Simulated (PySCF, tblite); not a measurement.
# C4H8GaGeN: geometry, infrared bands and NMR shifts

What infrared bands and NMR shifts should C4H8GaGeN (`C#[C][GaH2-][N+]#C[CH2][GeH3]`) show?

Computed with tblite 0.8.0 and PySCF 2.14.0, with density-fitted response routines of our own, on a single molecule in the gas phase. Atoms count from 0, in the outputs and in this text.

## Step 1: The molecule as given

15 atoms, charge 0, multiplicity 1; geometry from: force field or distance geometry start.

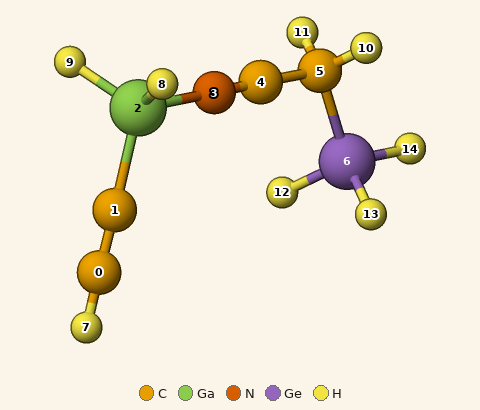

The starting geometry (carbon amber, gallium green, nitrogen orange, germanium purple, hydrogen yellow), atoms numbered; sticks join atoms by distance.

## Step 2: Geometry optimisation with GFN2-xTB

Job settings and geometry (Å):

```
{"job": {"kind": "relax", "xc": "GFN2-xTB", "basis": "xTB"}, "charge": 0, "multiplicity": 1}
C      3.370700    -0.262800    -1.920800
C      2.978300    -0.376900    -0.792100
Ga     2.377500    -0.580700     1.058400
N      0.528900    -0.250900     1.118300
C     -0.610600    -0.061700     1.172700
C     -2.054600     0.190700     1.208200
Ge    -2.689600     0.607700    -0.581800
H      3.700900    -0.148500    -2.914600
H      3.138700     0.480800     1.994700
H      2.669800    -2.073700     1.571900
H     -2.257500     1.047100     1.882300
H     -2.574700    -0.714200     1.592500
H     -2.407100    -0.592500    -1.507600
H     -1.955700     1.864100    -1.110700
H     -4.219500     0.879500    -0.527100
```

On the command line:

```bash
> OMP_NUM_THREADS=1 python probes_run.py task.json out
```

The driver reads the jobs from task.json and runs them one after another.

Standard output:

```text
step      E/eV     max force
  0    -504.62217    2.123
  1    -504.80324    2.151
  2    -504.82286    4.324
  3    -504.94636    0.688
  4    -504.96172    1.221
  5    -504.98501    0.595
  6    -504.99413    0.307
  7    -505.00406    0.382
  8    -505.01140    0.487
  9    -505.01826    0.296
 10    -505.02241    0.215
 11    -505.02598    0.188
 12    -505.02879    0.248
 13    -505.03167    0.190
 14    -505.03501    0.186
 15    -505.03863    0.181
 16    -505.04134    0.154
 17    -505.04257    0.119
 18    -505.04309    0.085
 19    -505.04356    0.084
 20    -505.04401    0.098
 21    -505.04433    0.058
 22    -505.04459    0.052
 23    -505.04489    0.062
 24    -505.04529    0.102
 25    -505.04566    0.087
 26    -505.04587    0.034
 27    -505.04598    0.024
 28    -505.04610    0.052
 29    -505.04627    0.069
 30    -505.04647    0.053
 31    -505.04666    0.036
 32    -505.04685    0.038
 33    -505.04707    0.074
 34    -505.04736    0.083
 35    -505.04760    0.050
 36    -505.04776    0.033
 37    -505.04785    0.029
 38    -505.04793    0.037
 39    -505.04803    0.034
 40    -505.04810    0.029
 41    -505.04815    0.016
 42    -505.04818    0.016
 43    -505.04822    0.016
 44    -505.04826    0.022
 45    -505.04833    0.026
 46    -505.04840    0.037
 47    -505.04846    0.032
 48    -505.04851    0.017
 49    -505.04855    0.022
 50    -505.04862    0.040
 51    -505.04876    0.069
 52    -505.04897    0.079
 53    -505.04917    0.061
 54    -505.04931    0.043
 55    -505.04945    0.035
 56    -505.04963    0.069
 57    -505.04991    0.114
 58    -505.05030    0.114
 59    -505.05069    0.102
 60    -505.05100    0.044
 61    -505.05126    0.086
 62    -505.05159    0.097
 63    -505.05187    0.082
 64    -505.05208    0.059
 65    -505.05219    0.051
 66    -505.05239    0.039
 67    -505.05257    0.063
 68    -505.05271    0.056
 69    -505.05284    0.056
 70    -505.05300    0.045
 71    -505.05326    0.070
 72    -505.05370    0.098
 73    -505.05420    0.118
 74    -505.05465    0.089
 75    -505.05498    0.139
 76    -505.05554    0.105
 77    -505.05603    0.109
 78    -505.05658    0.310
 79    -505.05706    0.351
 80    -505.05776    0.250
 81    -505.05930    0.155
 82    -505.06037    0.423
 83    -505.06295    0.315
 84    -505.06879    0.235
 85    -505.07309    0.204
 86    -505.07881    0.499
 87    -505.08928    0.486
 88    -505.09431    0.675
 89    -505.08055    0.827
 90    -505.10135    0.273
 91    -505.10400    0.404
 92    -505.10794    0.430
 93    -505.11746    0.347
 94    -505.12192    0.420
 95    -505.12380    0.207
 96    -505.12588    0.225
 97    -505.12711    0.169
 98    -505.12808    0.093
 99    -505.12877    0.072
100    -505.12919    0.062
101    -505.12959    0.057
102    -505.12991    0.059
103    -505.13011    0.037
104    -505.13017    0.052
105    -505.13020    0.025
106    -505.13021    0.018
107    -505.13024    0.025
108    -505.13026    0.026
109    -505.13029    0.022
110    -505.13030    0.021
111    -505.13032    0.017
112    -505.13033    0.011
113    -505.13035    0.010
114    -505.13037    0.013
115    -505.13041    0.016
116    -505.13044    0.012
117    -505.13046    0.010
118    -505.13048    0.013
119    -505.13049    0.013
120    -505.13051    0.008
```

The steps of the relaxation: (not every step is listed)

```
step  energy from step 0 (eV)  largest force (eV/Å)
   0                   0.0000                2.1233
   1                  -0.1811                2.1508
   2                  -0.2007                4.3236
   3                  -0.3242                0.6883
   4                  -0.3396                1.2214
   5                  -0.3628                0.5951
   6                  -0.3720                0.3068
   7                  -0.3819                0.3825
   8                  -0.3892                0.4873
  18                  -0.4209                0.0852
  28                  -0.4239                0.0522
  38                  -0.4258                0.0373
  48                  -0.4263                0.0166
  58                  -0.4281                0.1145
  68                  -0.4305                0.0565
  78                  -0.4344                0.3100
  88                  -0.4721                0.6748
  98                  -0.5059                0.0926
 108                  -0.5081                0.0264
 115                  -0.5082                0.0155
 116                  -0.5083                0.0124
 117                  -0.5083                0.0105
 118                  -0.5083                0.0133
 119                  -0.5083                0.0132
 120                  -0.5083                0.0081
```

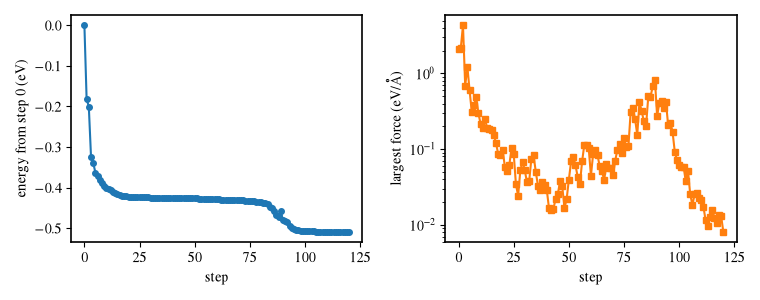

Energy and force, step by step.

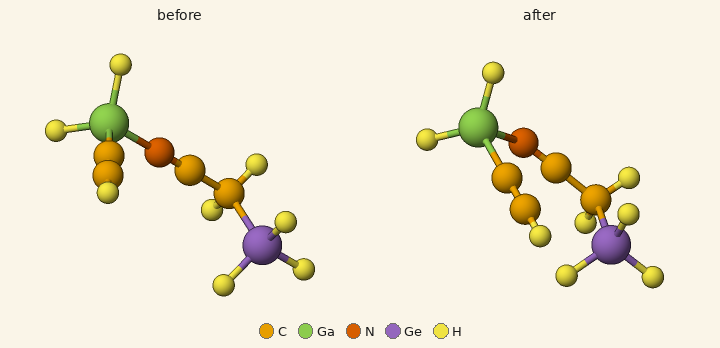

The geometry before (left) and after (right).

Close pairs (by a distance rule), those that changed most:

```
   bond  before (Å)  after (Å)  change (Å)
 Ga2–N3       1.879      2.025      +0.147
 C5–Ge6       1.945      2.017      +0.073
 Ga2–H8       1.607      1.539      -0.068
 Ga2–H9       1.606      1.539      -0.067
Ge6–H13       1.548      1.485      -0.063
  C4–C5       1.466      1.405      -0.061
Ge6–H12       1.542      1.486      -0.056
Ge6–H14       1.555      1.500      -0.055
```

The next job starts from the end point, and lists it.

## Step 3: Harmonic vibrations with GFN2-xTB

Job settings and geometry (Å):

```
{"job": {"kind": "ir", "xc": "GFN2-xTB", "basis": "xTB"}, "charge": 0, "multiplicity": 1}
C      1.706070     0.024491    -1.810885
C      1.999012    -0.225974    -0.663677
Ga     2.442114    -0.622858     1.208174
N      0.555710    -0.411379     1.914274
C     -0.516807    -0.149434     1.585479
C     -1.803751     0.172174     1.122977
Ge    -1.740350     0.483130    -0.869180
H      1.490036     0.236845    -2.824131
H      3.149244     0.492787     1.998742
H      2.702152    -2.098729     1.556869
H     -2.164741     1.077321     1.616059
H     -2.491766    -0.649978     1.331527
H     -1.286142    -0.759906    -1.544000
H     -0.878138     1.658283    -1.155624
H     -3.167058     0.781216    -1.222381
```

Standard output:

```text
mode    cm-1     km/mol
  1      23.9      1.18
  2      54.9      1.14
  3      61.5      3.12
  4      68.4      1.61
  5     143.3      2.29
  6     149.6      0.30
  7     175.5      0.10
  8     218.0     31.12
  9     238.8     12.33
 10     347.5      4.62
 11     410.3     12.20
 12     420.9    153.58
 13     432.3     41.50
 14     462.5      1.66
 15     466.6     35.20
 16     493.0     75.10
 17     563.8    265.53
 18     605.1     99.62
 19     669.8     31.24
 20     670.7     65.78
 21     710.9    326.34
 22     724.8    146.21
 23     740.5    316.36
 24     816.8     90.95
 25     834.4     92.45
 26    1033.9      3.55
 27    1043.7      1.17
 28    1118.8    141.68
 29    1362.9     14.62
 30    1744.9    123.88
 31    1785.6    537.99
 32    2002.7    155.11
 33    2111.7    301.84
 34    2129.1     19.43
 35    2151.6    332.48
 36    2333.3    469.41
 37    2948.8      1.55
 38    2952.2      2.56
 39    3285.2      9.84
```

The strongest bands and the atoms that carry them (share of the mass-weighted mode):

```
cm⁻¹  km/mol                         atoms
 564   265.5              H8 46 %, H9 45 %
 711   326.3              H8 49 %, H9 49 %
 740   316.4  H14 38 %, H12 29 %, H13 27 %
1786   538.0              H9 54 %, H8 44 %
2003   155.1                      H14 80 %
2112   301.8  H12 41 %, H13 39 %, H14 18 %
2152   332.5            H13 50 %, H12 48 %
2333   469.4              C4 61 %, N3 38 %
```

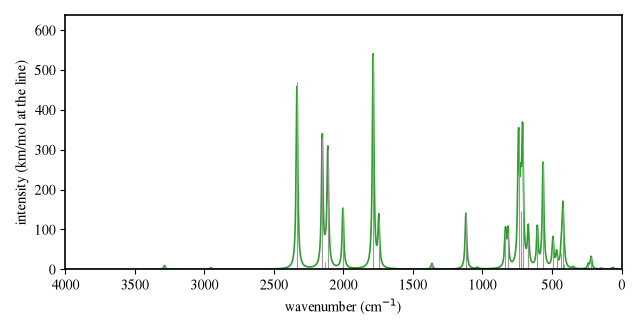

The infrared spectrum from these modes, unscaled. Lines are broadened to a width of 14 cm⁻¹ (Lorentzian).

## Step 4: Shielding tensors: PBE0/pcSseg-1

Settings changed since step 3:

```diff
@@ -1,2 +1,2 @@
-{"job": {"kind": "ir", "xc": "GFN2-xTB", "basis": "xTB"}, "charge": 0, "multiplicity": 1}
+{"job": {"kind": "nmr", "xc": "PBE0", "basis": "pcSseg-1"}, "charge": 0, "multiplicity": 1}
 C      1.706070     0.024491    -1.810885
```

Level: GIAO PBE0/pcSseg-1 NMR shielding, non-relativistic, gas phase.

Standard output:

```text
coarse grid: 60448 points
cycle   1  E = -4212.3706088442  dE = -5.178e-01  |g| = 1.336e+00  |ddm| = 3.836e+00
cycle   2  E = -4212.2104801565  dE =  1.601e-01  |g| = 1.597e+00  |ddm| = 1.614e+00
cycle   3  E = -4212.4868723872  dE = -2.764e-01  |g| = 4.460e-01  |ddm| = 1.071e+00
cycle   4  E = -4212.5267604687  dE = -3.989e-02  |g| = 1.250e-01  |ddm| = 3.086e-01
cycle   5  E = -4212.5295000865  dE = -2.740e-03  |g| = 2.190e-02  |ddm| = 8.836e-02
cycle   6  E = -4212.5295520372  dE = -5.195e-05  |g| = 8.026e-03  |ddm| = 1.616e-02
cycle   7  E = -4212.5295618161  dE = -9.779e-06  |g| = 4.285e-03  |ddm| = 7.418e-03
cycle   8  E = -4212.5295659915  dE = -4.175e-06  |g| = 5.308e-04  |ddm| = 2.868e-03
final grid: 125128 points
cycle   9  E = -4212.5295686433  dE =  1.368e-07  |g| = 1.063e-03  |ddm| = 2.184e-03
cycle  10  E = -4212.5295674409  dE =  1.202e-06  |g| = 2.476e-03  |ddm| = 2.232e-03
cycle  11  E = -4212.5295689097  dE = -1.469e-06  |g| = 1.621e-04  |ddm| = 1.555e-03
cycle  12  E = -4212.5295689129  dE = -3.240e-09  |g| = 3.129e-05  |ddm| = 1.044e-04
cycle  13  E = -4212.5295689131  dE = -1.710e-10  |g| = 1.574e-05  |ddm| = 2.836e-05
converged SCF energy = -4212.5295689131

GIAO shielding tensors (ppm)
atom      isotropic    diamagn.    paramagn.     s11        s22        s33       span
  0 C       83.597     262.328    -178.731     -2.193      4.322    248.664    250.857
  1 C       73.774     266.601    -192.827    -37.399    -19.858    278.580    315.979
  2 Ga    1542.938    2636.897   -1093.959   1491.061   1502.222   1635.531    144.470
  3 N       21.803     340.138    -318.335   -137.481    -95.809    298.698    436.179
  4 C       50.373     269.284    -218.911    -74.294    -53.251    278.663    352.957
  5 C      192.130     256.581     -64.450    182.399    184.195    209.796     27.397
  6 Ge    1550.688    2758.113   -1207.425   1456.909   1582.149   1613.005    156.096
  7 H       30.204      34.319      -4.115     24.575     26.409     39.627     15.052
  8 H       27.650      28.222      -0.571     21.415     22.870     38.666     17.251
  9 H       27.674      28.237      -0.562     21.434     22.855     38.734     17.300
 10 H       29.737      29.317       0.420     24.265     27.312     37.635     13.370
 11 H       29.737      29.366       0.371     24.232     27.344     37.635     13.403
 12 H       26.833      31.615      -4.782     20.342     23.032     37.126     16.783
 13 H       26.884      31.563      -4.679     20.419     23.016     37.217     16.798
 14 H       27.860      29.546      -1.686     21.325     22.216     40.038     18.713
```

It took 97 s on 1 thread of Arm Neoverse N1, shared host; peak memory 1 GiB.

Shifts follow as δ = σ(reference) − σ, with reference shieldings (ppm) from runs at the same level and on the same kind of geometry: ¹H TMS 31.72, ¹³C TMS 186.9, ¹⁵N NH3 267.7, ⁷³Ge GeMe4 1331. The references are single molecules in the gas phase, so shifts against H2O, NH3, PH3, H3PO4 or CFCl3 are not on the usual liquid scales and can be off by tens of ppm. Atoms listed in one row are averaged.

```
        atoms                                          environment  σ (ppm)  δ (ppm)
           C4                                nitrilium-type carbon     50.4    136.6
           C1                                        alkyne carbon     73.8    113.2
           C0                               terminal alkyne carbon     83.6    103.3
           C5                 sp3 CH2 bonded to Ge, α to a nitrile    192.1     -5.2
H12, H13, H14                  hydrogen on a germanium bonded to C    27.19     4.52
       H8, H9                      hydrogen on a Ga bonded to C, N    27.66     4.05
     H10, H11  hydrogen on an sp3 CH2 bonded to Ge, α to a nitrile    29.74     1.98
           H7                 hydrogen on a terminal alkyne carbon    30.20     1.51
          Ga2                               Ga bonded to C, N, 2 H     1543        –
           N3                     donor nitrogen of a Lewis adduct     21.8    245.9
          Ge6                           germanium bonded to C, 3 H     1551     -220
```

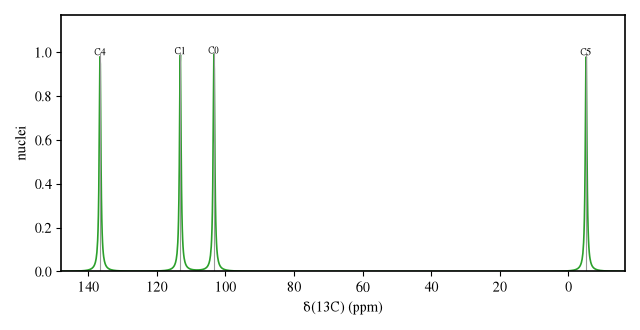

¹³C lines at the computed shifts, without couplings. Lines are broadened to a width of 0.57 ppm (Lorentzian).

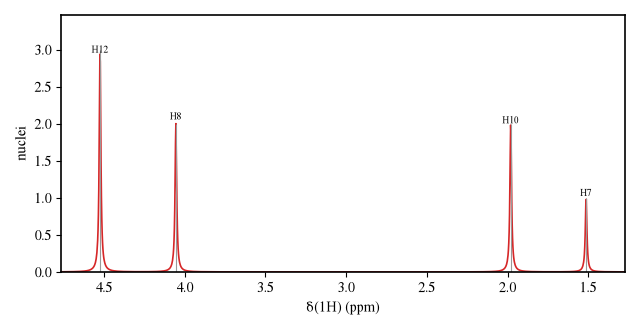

¹H lines at the computed shifts, without couplings. Lines are broadened to a width of 0.01 ppm (Lorentzian).

The run also stored atomic charges by several schemes (e):

```
atoms  Mulliken    IAO  Hirshfeld  ESP fit
   C0     -0.30  -0.27      -0.14    -0.40
   C1     -0.23  -0.30      -0.21    -0.26
  Ga2      0.68   0.43       0.29     0.67
   N3     -0.48  -0.19      -0.12    -0.37
   C4      0.33   0.26       0.17     0.43
   C5     -0.45  -0.54      -0.11    -0.45
  Ge6      0.22   0.54       0.35     0.42
```

ESP fit charges:

C0 -0.40; C1 -0.26; Ga2 0.67; N3 -0.37; C4 0.43; C5 -0.45; Ge6 0.42; H7 0.29; H8 -0.26; H9 -0.26; H10 0.19; H11 0.19; H12 -0.04; H13 -0.04; H14 -0.10

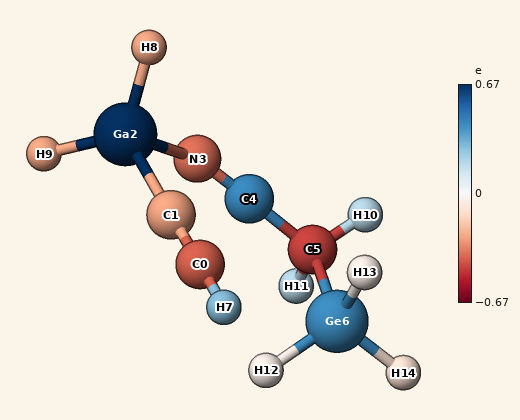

ESP fit charges, as colours on the atoms.

Mayer bond orders: C0–C1 2.65, C1–Ga2 0.69, Ga2–N3 0.29, N3–C4 2.68, C4–C5 1.07, C5–Ge6 0.81.

The fields below are evaluated on a grid from the run's orbitals.

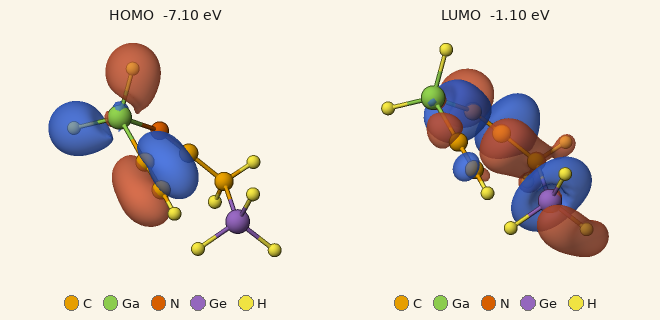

Frontier orbitals at PBE0/pcSseg-1; each surface holds 70 % of the orbital's density, blue and red mark the sign.

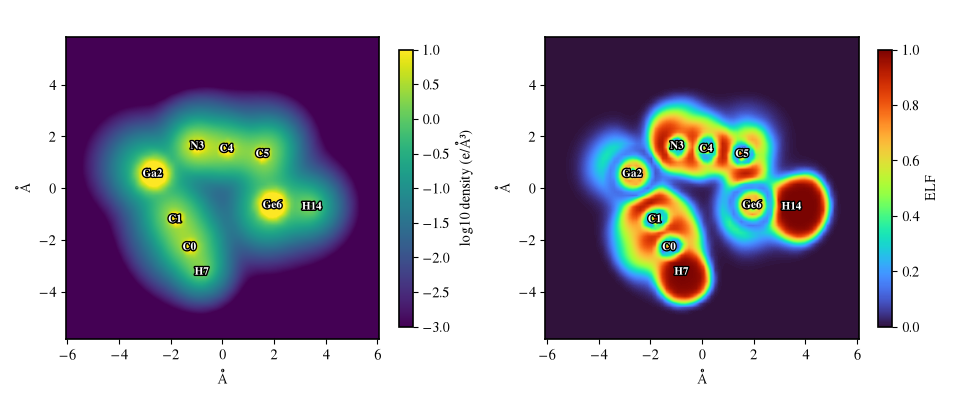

Density (left) and ELF (right) in a plane through or near 9 of the atoms.

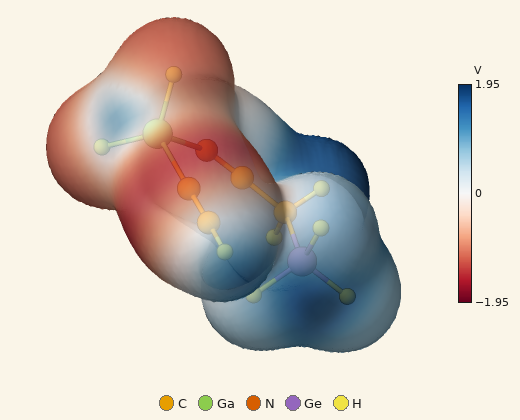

Electrostatic potential on the surface of density 0.002 e/bohr³; red is low, blue high. It runs from -1.41 V near C1 to 1.95 V near H11.

## Step 5: What came out

| quantity | value |
| --- | --- |
| strongest single infrared mode (GFN2-xTB) | 1786 cm⁻¹, 538 km/mol |
| zero-point energy (GFN2-xTB) | 55.0 kcal/mol |
| ¹³C shifts against TMS (PBE0/pcSseg-1) | 136.6, 113.2, 103.3, -5.2 ppm |
| ¹H shifts against TMS (PBE0/pcSseg-1, means over atoms taken as alike) | 4.52, 4.05, 1.98, 1.51 ppm |
| ¹⁵N shifts against NH3 (PBE0/pcSseg-1) | 245.9 ppm |
| ⁷³Ge shifts against GeMe4 (PBE0/pcSseg-1) | -220 ppm |
| shieldings of Ga (PBE0/pcSseg-1) | Ga2 1542.9 ppm |
| surface potential, least and greatest | -1.41 V and 1.95 V |

The optimisation took 120 steps and gained 0.508 eV; among the close pairs (by a distance rule), Ga2–N3 changed most, from 1.879 to 2.025 Å. All 39 modes are real, so the xTB geometry is a minimum. The strongest single mode, at 1786 cm⁻¹, moves mainly H9 and H8. Unscaled tight-binding wavenumbers are off by several per cent, some by more. Its intensities can rank the bands wrongly. At PBE0/pcSseg-1: The widest tensor belongs to N3: span 436 ppm, with a paramagnetic part of -318 ppm. By nearest atom (PBE0/pcSseg-1), the HOMO sits on C0 28 %; C1 21 % and the LUMO on C4 30 %; N3 21 %. Spin-orbit coupling is left out, which matters for shieldings and couplings at and beside the heavy atoms.
